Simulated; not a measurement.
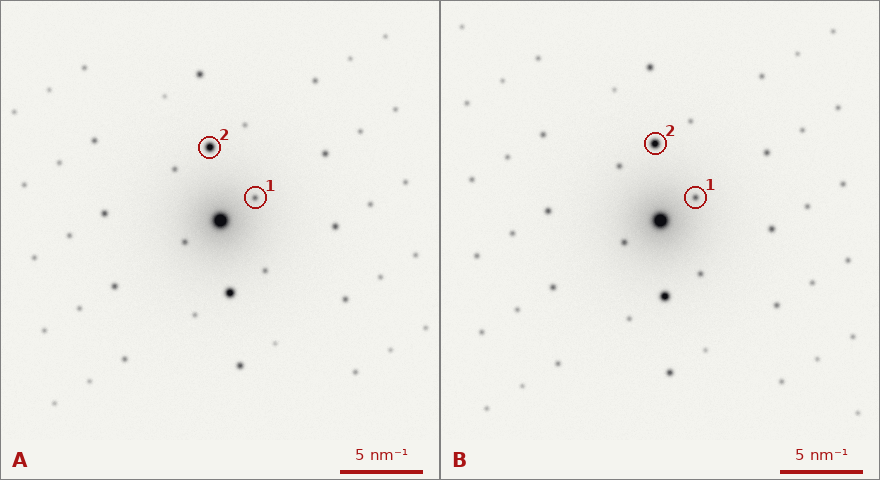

Kinematic electron diffraction patterns (200 kV, B = 0.5 Å², same scale) along [101] of the run's own cell, for the start and the end of one relaxation of AlP2 with DFT PBE, scalar-relativistic, plane waves, PAW. k mesh 10×10×10. The start is a generated model structure, and the relaxation ends in the nearest stationary point of its symmetry, not necessarily the ground state. Spot 1 is 0 -1 0 and spot 2 is 1 0 -1 in both.

Start structure:

```
Al P
1.0
     0.00000    4.23723    4.28574
     2.58934    0.00000    4.28574
     2.58934    4.23723    0.00000
Al P
2 4
Cartesian
  3.8840 6.3558 6.4286
  2.5893 4.2372 4.2857
  1.2947 1.0121 2.1429
  1.2947 3.2252 2.1429
  2.5893 1.1066 4.2857
  2.5893 7.3679 4.2857
```

### Which pattern belongs to the start structure, and which to the relaxed one?

A is the start: its cell gives d(1) = 3.928 Å, d(2) = 2.216 Å and an angle of 65.7°. B is the relaxed structure, with d(1) = 3.870 Å (-1.5 %), d(2) = 2.131 Å (-3.9 %) and 61.5°.

### Summarise the relaxation behind the change.

The volume changed by +4.9 % to 16.44 Å³ an atom; with the mean shift removed, the atoms moved by up to 0.10 Å relative to the cell; the space group stayed Fddd (No. 70); the free energy fell by 31 meV an atom. Relaxed cell: a = 6.364 Å, b = 5.008 Å, c = 5.227 Å, α = 76.86°, β = 50.03°, γ = 53.11°.

Cost: the PBE cell relaxation behind this (6 atoms in its input) took 6.5 min on one thread of Intel Xeon Platinum 8259CL (Skylake/Cascade Lake), with a peak memory of 0.63 GiB. Launch command: `dft run input.yaml --threads 1 --pin off --max-ram 2560MiB --backend cpu --events-out ev --progress --plain --runs-dir out`. The host was shared with other jobs. The program was a development build.
